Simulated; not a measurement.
Run report: SiH6F2, molecular dynamics (part 1 of 3)

SiH6F2, computed with RKS PBE0-D4/def2-SVP.

It belongs to a series of runs on one base structure; here: dynamics from the highest image of the converged band. Figures and captions count atoms from 1; the log counts them from 0 in places.

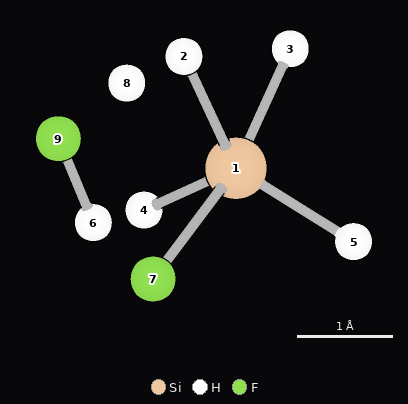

*The starting structure (ball-and-stick view, seen at a tilt; atoms are numbered from 1 in the order of the input).*

Summary:

| quantity | value |
| --- | --- |
| outcome | finished |
| mean temperature over the second half | 1799 K |
| trajectory | 200 steps, 100 fs |
| ensemble | nve |
| temperature in the input | 300.0 K |
| time step | 0.5 fs |
| potential energy (last step) | −13393.4398 eV |
| mean-field energy (last step) | −13393.3910 eV |
| largest force (length of the vector) (last step) | 1.474 eV/Å |
| hardware | 2 threads of AMD EPYC (Zen 5), 16 GiB of memory available, shared host |
| wall time | 81 s (CPU time 2.6 min) |
| peak memory | 0.19 GiB |

Remarks:

So short a trajectory is not equilibrated.

Input:
```yaml
crystal:
  periodic: [false, false, false]
  atoms:
    - { symbol: Si, position_ang: [-0.804715, -0.326774, -0.466102] }
    - { symbol: H, position_ang: [0.09534, -0.660915, 0.913263] }
    - { symbol: H, position_ang: [-1.522631, -1.544795, 0.074522] }
    - { symbol: H, position_ang: [-0.251346, -0.840811, -1.747073] }
    - { symbol: H, position_ang: [-1.888346, 0.692492, -0.434302] }
    - { symbol: H, position_ang: [1.276614, 1.06213, 0.189461] }
    - { symbol: F, position_ang: [0.397744, 1.129998, -0.608092] }
    - { symbol: H, position_ang: [0.880664, -0.154847, 1.04135] }
    - { symbol: F, position_ang: [1.816775, 0.643625, 1.037072] }
basis:
  gaussian: { orbitals: def2-SVP }
hamiltonian:
  xc: pbe0
  dispersion: d4
md:
  timestep: 0.5
  n_steps: 200
  ensemble: nve
  temperature: 300.0
  initial_velocities: maxwell_boltzmann
  seed: 7341
```

Command:
```bash
dft run input.yaml --threads 2 --pin off --max-ram 3072MiB --backend cpu --events-out ev --progress --plain --runs-dir out
```

Output:
```
Engine: dft, x86_64-unknown-linux-gnu
Functional definition: PBE0
  parameter a = 0.25
  parameter kappa = 0.804
  parameter beta = 0.06672455060314922
  exchange = (1 - a)*pbe_x(kappa = kappa, mu = beta*pi^2/3) + a*exact_x
  correlation = pbe_c(beta = beta)
786 factors; integrals over basis functions are off by at most 4.2e-4 eV
mean field evaluation 1: about -13390.5736 eV, gradient 3.2e1 eV
mean field evaluation 2: about -13389.6630 eV, gradient 4.1e1 eV
mean field evaluation 4: about -13392.0611 eV, gradient 4.2e-1 eV
mean field evaluation 8: about -13392.0700 eV, gradient 1.8e-2 eV
mean field -13392.07001679 eV, -492.1494956460 hartree, gradient 2.3e-5 eV, S^2 0.000000; 0 other end points of the search recorded, 0 dependent functions left out
the calculation of the forces begins
reference -13392.07003904 eV, -492.1494964635 hartree; 19, 19 occupied and 57, 57 virtual orbitals, 786 factors
md step     0: t =     0.00 fs  T =   300.0 K  F+E_penalty+E_count = -13392.16076112 eV  E_kin = 0.271446 eV  conserved = -13391.88931512 eV  (23 SCF iters)
these checks for a lower state are left out or cut short: starts, cluster_reference, orbital_swaps, neighbouring_geometries, increment
786 factors; integrals over basis functions are off by at most 4.1e-4 eV
mean field evaluation 16: about -13392.0574 eV, gradient 3.3e-3 eV
mean field -13392.06544258 eV, -492.1493275467 hartree, gradient 8.2e-5 eV, S^2 0.000000; 0 other end points of the search recorded, 0 dependent functions left out
the calculation of the forces begins
reference -13392.06546489 eV, -492.1493283667 hartree; 19, 19 occupied and 57, 57 virtual orbitals, 786 factors
md step     1: t =     0.50 fs  T =   295.5 K  F+E_penalty+E_count = -13392.15659353 eV  E_kin = 0.267329 eV  conserved = -13391.88926415 eV  (25 SCF iters)
[... from here on the SCF iterations and repeated set-up lines of each step are left out, up to the last step ...]
md step     2: t =     1.00 fs  T =   284.0 K  F+E_penalty+E_count = -13392.14608716 eV  E_kin = 0.256933 eV  conserved = -13391.88915416 eV  (25 SCF iters)
md step     3: t =     1.50 fs  T =   267.4 K  F+E_penalty+E_count = -13392.13094666 eV  E_kin = 0.241942 eV  conserved = -13391.88900499 eV  (25 SCF iters)
md step     4: t =     2.00 fs  T =   248.3 K  F+E_penalty+E_count = -13392.11350713 eV  E_kin = 0.224666 eV  conserved = -13391.88884144 eV  (25 SCF iters)
md step     5: t =     2.50 fs  T =   229.5 K  F+E_penalty+E_count = -13392.09635187 eV  E_kin = 0.207666 eV  conserved = -13391.88868570 eV  (25 SCF iters)
md step     6: t =     3.00 fs  T =   213.7 K  F+E_penalty+E_count = -13392.08194582 eV  E_kin = 0.193388 eV  conserved = -13391.88855762 eV  (25 SCF iters)
md step     7: t =     3.50 fs  T =   203.2 K  F+E_penalty+E_count = -13392.07232105 eV  E_kin = 0.183849 eV  conserved = -13391.88847184 eV  (25 SCF iters)
md step     8: t =     4.00 fs  T =   199.4 K  F+E_penalty+E_count = -13392.06884238 eV  E_kin = 0.180404 eV  conserved = -13391.88843790 eV  (25 SCF iters)
md step     9: t =     4.50 fs  T =   202.9 K  F+E_penalty+E_count = -13392.07205304 eV  E_kin = 0.183591 eV  conserved = -13391.88846205 eV  (24 SCF iters)
md step    10: t =     5.00 fs  T =   213.3 K  F+E_penalty+E_count = -13392.08158556 eV  E_kin = 0.193037 eV  conserved = -13391.88854850 eV  (27 SCF iters)
md step    11: t =     5.50 fs  T =   229.2 K  F+E_penalty+E_count = -13392.09611898 eV  E_kin = 0.207419 eV  conserved = -13391.88869977 eV  (27 SCF iters)
md step    12: t =     6.00 fs  T =   248.1 K  F+E_penalty+E_count = -13392.11339751 eV  E_kin = 0.224496 eV  conserved = -13391.88890123 eV  (27 SCF iters)
md step    13: t =     6.50 fs  T =   266.8 K  F+E_penalty+E_count = -13392.13052741 eV  E_kin = 0.241436 eV  conserved = -13391.88909126 eV  (27 SCF iters)
md step    14: t =     7.00 fs  T =   282.3 K  F+E_penalty+E_count = -13392.14472644 eV  E_kin = 0.255450 eV  conserved = -13391.88927631 eV  (27 SCF iters)
md step    15: t =     7.50 fs  T =   291.8 K  F+E_penalty+E_count = -13392.15347204 eV  E_kin = 0.264005 eV  conserved = -13391.88946721 eV  (27 SCF iters)
md step    16: t =     8.00 fs  T =   293.3 K  F+E_penalty+E_count = -13392.15489611 eV  E_kin = 0.265425 eV  conserved = -13391.88947079 eV  (27 SCF iters)
md step    17: t =     8.50 fs  T =   288.3 K  F+E_penalty+E_count = -13392.15007425 eV  E_kin = 0.260903 eV  conserved = -13391.88917169 eV  (24 SCF iters)
md step    18: t =     9.00 fs  T =   282.7 K  F+E_penalty+E_count = -13392.14448346 eV  E_kin = 0.255826 eV  conserved = -13391.88865721 eV  (27 SCF iters)
md step    19: t =     9.50 fs  T =   285.4 K  F+E_penalty+E_count = -13392.14643687 eV  E_kin = 0.258191 eV  conserved = -13391.88824621 eV  (27 SCF iters)
md step    20: t =    10.00 fs  T =   302.9 K  F+E_penalty+E_count = -13392.16230110 eV  E_kin = 0.274027 eV  conserved = -13391.88827437 eV  (27 SCF iters)
md step    21: t =    10.50 fs  T =   334.9 K  F+E_penalty+E_count = -13392.19175060 eV  E_kin = 0.303007 eV  conserved = -13391.88874400 eV  (27 SCF iters)
md step    22: t =    11.00 fs  T =   374.2 K  F+E_penalty+E_count = -13392.22784130 eV  E_kin = 0.338542 eV  conserved = -13391.88929917 eV  (28 SCF iters)
md step    23: t =    11.50 fs  T =   411.8 K  F+E_penalty+E_count = -13392.26215755 eV  E_kin = 0.372570 eV  conserved = -13391.88958732 eV  (28 SCF iters)
md step    24: t =    12.00 fs  T =   442.6 K  F+E_penalty+E_count = -13392.29004317 eV  E_kin = 0.400509 eV  conserved = -13391.88953452 eV  (27 SCF iters)
md step    25: t =    12.50 fs  T =   467.0 K  F+E_penalty+E_count = -13392.31188309 eV  E_kin = 0.422558 eV  conserved = -13391.88932468 eV  (28 SCF iters, 3 dispersion substeps)
md step    26: t =    13.00 fs  T =   488.2 K  F+E_penalty+E_count = -13392.33085450 eV  E_kin = 0.441732 eV  conserved = -13391.88912215 eV  (28 SCF iters, 3 dispersion substeps)
md step    27: t =    13.50 fs  T =   509.4 K  F+E_penalty+E_count = -13392.34993727 eV  E_kin = 0.460944 eV  conserved = -13391.88899361 eV  (27 SCF iters, 3 dispersion substeps)
md step    28: t =    14.00 fs  T =   532.6 K  F+E_penalty+E_count = -13392.37087502 eV  E_kin = 0.481946 eV  conserved = -13391.88892893 eV  (27 SCF iters, 3 dispersion substeps)
md step    29: t =    14.50 fs  T =   558.8 K  F+E_penalty+E_count = -13392.39452285 eV  E_kin = 0.505594 eV  conserved = -13391.88892864 eV  (27 SCF iters, 3 dispersion substeps)
md step    30: t =    15.00 fs  T =   587.8 K  F+E_penalty+E_count = -13392.42090411 eV  E_kin = 0.531892 eV  conserved = -13391.88901232 eV  (27 SCF iters, 3 dispersion substeps)
md step    31: t =    15.50 fs  T =   618.7 K  F+E_penalty+E_count = -13392.44909033 eV  E_kin = 0.559853 eV  conserved = -13391.88923716 eV  (27 SCF iters, 3 dispersion substeps)
md step    32: t =    16.00 fs  T =   648.2 K  F+E_penalty+E_count = -13392.47615592 eV  E_kin = 0.586501 eV  conserved = -13391.88965470 eV  (27 SCF iters, 3 dispersion substeps)
md step    33: t =    16.50 fs  T =   669.7 K  F+E_penalty+E_count = -13392.49610515 eV  E_kin = 0.605985 eV  conserved = -13391.89012035 eV  (27 SCF iters, 3 dispersion substeps)
md step    34: t =    17.00 fs  T =   676.8 K  F+E_penalty+E_count = -13392.50261045 eV  E_kin = 0.612338 eV  conserved = -13391.89027233 eV  (27 SCF iters, 3 dispersion substeps)
md step    35: t =    17.50 fs  T =   668.7 K  F+E_penalty+E_count = -13392.49484671 eV  E_kin = 0.605098 eV  conserved = -13391.88974913 eV  (23 SCF iters, 3 dispersion substeps)
md step    36: t =    18.00 fs  T =   655.9 K  F+E_penalty+E_count = -13392.48220988 eV  E_kin = 0.593499 eV  conserved = -13391.88871055 eV  (27 SCF iters, 3 dispersion substeps)
md step    37: t =    18.50 fs  T =   655.2 K  F+E_penalty+E_count = -13392.48094916 eV  E_kin = 0.592875 eV  conserved = -13391.88807415 eV  (27 SCF iters, 3 dispersion substeps)
md step    38: t =    19.00 fs  T =   676.4 K  F+E_penalty+E_count = -13392.50063710 eV  E_kin = 0.612054 eV  conserved = -13391.88858296 eV  (27 SCF iters, 3 dispersion substeps)
md step    39: t =    19.50 fs  T =   712.0 K  F+E_penalty+E_count = -13392.53397019 eV  E_kin = 0.644264 eV  conserved = -13391.88970614 eV  (27 SCF iters, 3 dispersion substeps)
md step    40: t =    20.00 fs  T =   744.9 K  F+E_penalty+E_count = -13392.56429750 eV  E_kin = 0.673997 eV  conserved = -13391.89030045 eV  (26 SCF iters, 3 dispersion substeps)
md step    41: t =    20.50 fs  T =   764.8 K  F+E_penalty+E_count = -13392.58199153 eV  E_kin = 0.692011 eV  conserved = -13391.88998072 eV  (27 SCF iters, 3 dispersion substeps)
md step    42: t =    21.00 fs  T =   775.4 K  F+E_penalty+E_count = -13392.59080170 eV  E_kin = 0.701570 eV  conserved = -13391.88923153 eV  (26 SCF iters, 3 dispersion substeps)
md step    43: t =    21.50 fs  T =   787.8 K  F+E_penalty+E_count = -13392.60146555 eV  E_kin = 0.712812 eV  conserved = -13391.88865354 eV  (26 SCF iters, 3 dispersion substeps)
md step    44: t =    22.00 fs  T =   811.4 K  F+E_penalty+E_count = -13392.62264991 eV  E_kin = 0.734180 eV  conserved = -13391.88846984 eV  (27 SCF iters, 3 dispersion substeps)
md step    45: t =    22.50 fs  T =   849.3 K  F+E_penalty+E_count = -13392.65701730 eV  E_kin = 0.768450 eV  conserved = -13391.88856769 eV  (27 SCF iters, 3 dispersion substeps)
md step    46: t =    23.00 fs  T =   899.6 K  F+E_penalty+E_count = -13392.70282768 eV  E_kin = 0.814015 eV  conserved = -13391.88881234 eV  (27 SCF iters, 3 dispersion substeps)
md step    47: t =    23.50 fs  T =   958.2 K  F+E_penalty+E_count = -13392.75623840 eV  E_kin = 0.867036 eV  conserved = -13391.88920290 eV  (27 SCF iters, 3 dispersion substeps)
md step    48: t =    24.00 fs  T =  1018.5 K  F+E_penalty+E_count = -13392.81128777 eV  E_kin = 0.921560 eV  conserved = -13391.88972730 eV  (27 SCF iters, 3 dispersion substeps)
md step    49: t =    24.50 fs  T =  1072.1 K  F+E_penalty+E_count = -13392.86020079 eV  E_kin = 0.970059 eV  conserved = -13391.89014187 eV  (27 SCF iters, 3 dispersion substeps)
md step    50: t =    25.00 fs  T =  1113.6 K  F+E_penalty+E_count = -13392.89755114 eV  E_kin = 1.007565 eV  conserved = -13391.88998626 eV  (27 SCF iters, 3 dispersion substeps)
md step    51: t =    25.50 fs  T =  1147.2 K  F+E_penalty+E_count = -13392.92706997 eV  E_kin = 1.038041 eV  conserved = -13391.88902853 eV  (26 SCF iters, 3 dispersion substeps)
md step    52: t =    26.00 fs  T =  1189.3 K  F+E_penalty+E_count = -13392.96404717 eV  E_kin = 1.076113 eV  conserved = -13391.88793396 eV  (27 SCF iters, 3 dispersion substeps)
md step    53: t =    26.50 fs  T =  1256.5 K  F+E_penalty+E_count = -13393.02482521 eV  E_kin = 1.136894 eV  conserved = -13391.88793151 eV  (23 SCF iters, 3 dispersion substeps)
md step    54: t =    27.00 fs  T =  1348.3 K  F+E_penalty+E_count = -13393.10921021 eV  E_kin = 1.219941 eV  conserved = -13391.88926952 eV  (27 SCF iters, 3 dispersion substeps)
md step    55: t =    27.50 fs  T =  1444.2 K  F+E_penalty+E_count = -13393.19743359 eV  E_kin = 1.306742 eV  conserved = -13391.89069149 eV  (26 SCF iters, 3 dispersion substeps)
md step    56: t =    28.00 fs  T =  1521.8 K  F+E_penalty+E_count = -13393.26796458 eV  E_kin = 1.376941 eV  conserved = -13391.89102327 eV  (27 SCF iters, 3 dispersion substeps)
md step    57: t =    28.50 fs  T =  1574.5 K  F+E_penalty+E_count = -13393.31495287 eV  E_kin = 1.424684 eV  conserved = -13391.89026922 eV  (27 SCF iters, 3 dispersion substeps)
md step    58: t =    29.00 fs  T =  1613.5 K  F+E_penalty+E_count = -13393.34910745 eV  E_kin = 1.459893 eV  conserved = -13391.88921482 eV  (26 SCF iters, 3 dispersion substeps)
md step    59: t =    29.50 fs  T =  1655.4 K  F+E_penalty+E_count = -13393.38638864 eV  E_kin = 1.497806 eV  conserved = -13391.88858309 eV  (27 SCF iters, 3 dispersion substeps)
md step    60: t =    30.00 fs  T =  1710.7 K  F+E_penalty+E_count = -13393.43647948 eV  E_kin = 1.547860 eV  conserved = -13391.88861930 eV  (27 SCF iters, 3 dispersion substeps)
md step    61: t =    30.50 fs  T =  1779.1 K  F+E_penalty+E_count = -13393.49884434 eV  E_kin = 1.609736 eV  conserved = -13391.88910816 eV  (27 SCF iters, 3 dispersion substeps)
md step    62: t =    31.00 fs  T =  1852.6 K  F+E_penalty+E_count = -13393.56602767 eV  E_kin = 1.676265 eV  conserved = -13391.88976288 eV  (27 SCF iters, 3 dispersion substeps)
md step    63: t =    31.50 fs  T =  1920.3 K  F+E_penalty+E_count = -13393.62794510 eV  E_kin = 1.737524 eV  conserved = -13391.89042106 eV  (27 SCF iters, 3 dispersion substeps)
md step    64: t =    32.00 fs  T =  1971.1 K  F+E_penalty+E_count = -13393.67439972 eV  E_kin = 1.783495 eV  conserved = -13391.89090516 eV  (27 SCF iters, 3 dispersion substeps)
md step    65: t =    32.50 fs  T =  1997.6 K  F+E_penalty+E_count = -13393.69836065 eV  E_kin = 1.807489 eV  conserved = -13391.89087121 eV  (27 SCF iters, 3 dispersion substeps)
md step    66: t =    33.00 fs  T =  2002.1 K  F+E_penalty+E_count = -13393.70150760 eV  E_kin = 1.811504 eV  conserved = -13391.89000338 eV  (27 SCF iters, 3 dispersion substeps)
md step    67: t =    33.50 fs  T =  2000.0 K  F+E_penalty+E_count = -13393.69822939 eV  E_kin = 1.809606 eV  conserved = -13391.88862335 eV  (26 SCF iters, 3 dispersion substeps)
md step    68: t =    34.00 fs  T =  2013.3 K  F+E_penalty+E_count = -13393.70962351 eV  E_kin = 1.821694 eV  conserved = -13391.88792988 eV  (27 SCF iters, 3 dispersion substeps)
md step    69: t =    34.50 fs  T =  2052.4 K  F+E_penalty+E_count = -13393.74581948 eV  E_kin = 1.857035 eV  conserved = -13391.88878414 eV  (27 SCF iters, 3 dispersion substeps)
md step    70: t =    35.00 fs  T =  2103.9 K  F+E_penalty+E_count = -13393.79408093 eV  E_kin = 1.903627 eV  conserved = -13391.89045408 eV  (26 SCF iters, 3 dispersion substeps)
md step    71: t =    35.50 fs  T =  2141.6 K  F+E_penalty+E_count = -13393.82924037 eV  E_kin = 1.937742 eV  conserved = -13391.89149846 eV  (23 SCF iters, 3 dispersion substeps)
md step    72: t =    36.00 fs  T =  2147.9 K  F+E_penalty+E_count = -13393.83472363 eV  E_kin = 1.943425 eV  conserved = -13391.89129847 eV  (26 SCF iters, 3 dispersion substeps)
md step    73: t =    36.50 fs  T =  2124.7 K  F+E_penalty+E_count = -13393.81265649 eV  E_kin = 1.922434 eV  conserved = -13391.89022225 eV  (27 SCF iters, 3 dispersion substeps)
md step    74: t =    37.00 fs  T =  2088.8 K  F+E_penalty+E_count = -13393.77900673 eV  E_kin = 1.889974 eV  conserved = -13391.88903253 eV  (27 SCF iters, 3 dispersion substeps)
md step    75: t =    37.50 fs  T =  2059.5 K  F+E_penalty+E_count = -13393.75182392 eV  E_kin = 1.863447 eV  conserved = -13391.88837659 eV  (27 SCF iters, 3 dispersion substeps)
md step    76: t =    38.00 fs  T =  2047.5 K  F+E_penalty+E_count = -13393.74106494 eV  E_kin = 1.852582 eV  conserved = -13391.88848310 eV  (27 SCF iters, 3 dispersion substeps)
md step    77: t =    38.50 fs  T =  2051.2 K  F+E_penalty+E_count = -13393.74515708 eV  E_kin = 1.856001 eV  conserved = -13391.88915653 eV  (27 SCF iters, 3 dispersion substeps)
md step    78: t =    39.00 fs  T =  2059.7 K  F+E_penalty+E_count = -13393.75374228 eV  E_kin = 1.863678 eV  conserved = -13391.89006408 eV  (27 SCF iters, 3 dispersion substeps)
md step    79: t =    39.50 fs  T =  2057.8 K  F+E_penalty+E_count = -13393.75277886 eV  E_kin = 1.861944 eV  conserved = -13391.89083440 eV  (27 SCF iters, 3 dispersion substeps)
md step    80: t =    40.00 fs  T =  2032.9 K  F+E_penalty+E_count = -13393.73049407 eV  E_kin = 1.839433 eV  conserved = -13391.89106143 eV  (26 SCF iters, 3 dispersion substeps)
md step    81: t =    40.50 fs  T =  1982.4 K  F+E_penalty+E_count = -13393.68409940 eV  E_kin = 1.793715 eV  conserved = -13391.89038399 eV  (27 SCF iters, 3 dispersion substeps)
md step    82: t =    41.00 fs  T =  1918.9 K  F+E_penalty+E_count = -13393.62517480 eV  E_kin = 1.736301 eV  conserved = -13391.88887426 eV  (27 SCF iters, 3 dispersion substeps)
md step    83: t =    41.50 fs  T =  1867.5 K  F+E_penalty+E_count = -13393.57726877 eV  E_kin = 1.689723 eV  conserved = -13391.88754608 eV  (27 SCF iters, 3 dispersion substeps)
md step    84: t =    42.00 fs  T =  1848.6 K  F+E_penalty+E_count = -13393.56026289 eV  E_kin = 1.672628 eV  conserved = -13391.88763457 eV  (27 SCF iters, 3 dispersion substeps)
md step    85: t =    42.50 fs  T =  1860.9 K  F+E_penalty+E_count = -13393.57281403 eV  E_kin = 1.683771 eV  conserved = -13391.88904316 eV  (27 SCF iters, 3 dispersion substeps)
```
